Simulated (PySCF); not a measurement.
Input file:

```
{"job": {"kind": "nmr", "xc": "PBE0", "basis": "pcSseg-2"}, "charge": 0, "multiplicity": 1}
C      1.197822    -0.297812     0.453106
N      0.055503     0.351659    -0.162687
C     -0.976293    -0.519087    -0.696070
C     -0.333817     1.512733     0.348475
N     -0.664367     2.541764     0.762693
H      1.646420    -0.981094    -0.269926
H      0.915301    -0.865425     1.348520
H      1.936094     0.453359     0.729295
H     -1.453998    -1.118185     0.089100
H     -1.735499     0.082128    -1.193500
H     -0.525844    -1.191425    -1.428367
```

Launched as:

```sh
OMP_NUM_THREADS=1 python probes_run.py task.json out
```

Geometry: PBE0-D3(BJ)/def2-TZVP.

Level of theory: PBE0/pcSseg-2, SCF density, gas phase, non-relativistic (PySCF 2.14.0).

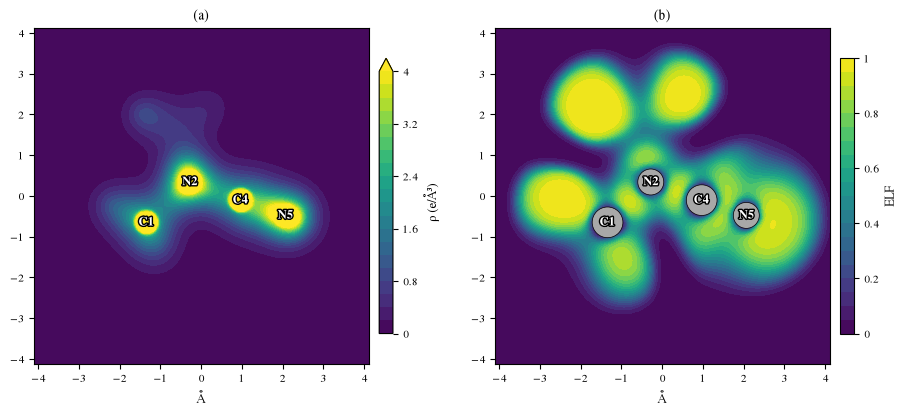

C₃H₆N₂ (SMILES CN(C)C#N). (a) total electron density; (b) ELF on the plane of atoms C1, N2 and C4. Grey discs cover the atomic cores in the ELF map.

Describe what can be read from this map.

Answer. Atoms in the plane: C and N.
C–N (1.16 Å): ρ at the midpoint is about 3.5 e/Å³; the ELF peaks at about 0.85 between the atoms: a multiple bond.
C–N (1.33 Å): the density is about 2.5 e/Å³ at the midpoint; the ELF peaks at about 0.90 between the atoms; a covalent bond.
The ELF also peaks beside N5, away from the bonds: lone-pair regions.

Run time: the PBE0/pcSseg-2 NMR shielding run behind this (11 atoms in its input) took 20 s of wall time on one thread of AMD EPYC 9R45, with a peak memory of 0.95 GiB. The host was shared with other jobs, which can slow a run.
